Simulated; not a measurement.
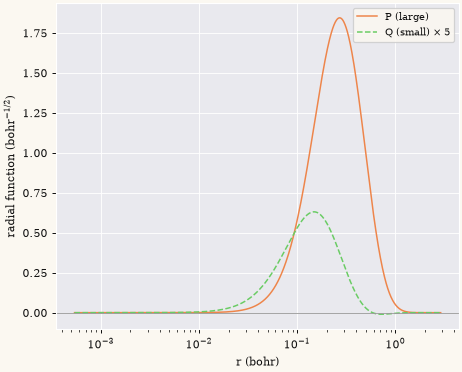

The Np³³⁺ ion; electrons: [Kr] 4d10 4f13 6s1 (4f5/2: 6, 4f7/2: 7). Level of theory: Dirac Kohn-Sham, BLYP, spin-unpolarised, spherical densities, finite nucleus. Computed with the in-house radial solver.

The plot shows the large and small radial components of one occupied spinor.

Question: Which spinor (n, l, j) is it?

Answer: It is 4f5/2. The spinor has κ = 3: the large component has l = 3 and 0 radial nodes, the small one has l = 2. The small component carries 0.27 % of the norm; ⟨r⟩ = 0.326 bohr and the eigenvalue is −1375 eV. The nodes of P give n − l − 1 and its extent picks the shell; Q has as many nodes as P for κ < 0 and one more for κ > 0.

Cost: the run behind this took 0.09 s of wall time on one thread (processor not recorded).
